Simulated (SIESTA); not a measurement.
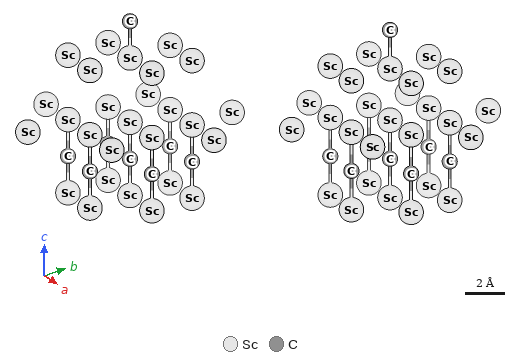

Two geometries of a crystal of Sc₂C (a generated structure, set up in P6/mmm), drawn at one scale. One is the start of a relaxation, the other its converged end. A ball-and-stick model of the atoms within 5.8 Å of the atom that moves most (axes of the cell of the calculation), seen slightly off an axis.

Method: Kohn-Sham DFT of a periodic cell, LDA, PseudoDojo 0.4 standard, converted to PSML (SIESTA). Settings: k-point mesh 7 × 7 × 3; occupations fermi-dirac; smearing width 0.05 eV; basis SZP; no spin polarisation.

Q: Which geometry has the lower energy?

A: The right one is the relaxed one. The run lets cell and atoms move. Over 8 geometry steps the energy falls by 146 meV per atom. Largest force component: 2 eV/Å at the start, 0.015 eV/Å at the end. Pressure: 1.95 GPa at the start and −0.04 GPa at the end. The largest moves relative to the cell, 0.24 Å, are those of Sc atoms. C stays in place. Cell: a = b 3.259 → 3.137 Å (−3.7 %), c 7.378 → 6.914 Å (−6.3 %). Volume −13.2 %. Some distances before and after: Sc–Sc 3.453 → 2.760 Å, Sc–Sc 3.259 → 3.137 Å, C–Sc 1.963 → 2.077 Å. The space group stays P6/mmm (No. 191). The run took 7.9 min on 1 thread of Arm Neoverse V2 (shared host), peak memory 0.47 GiB.
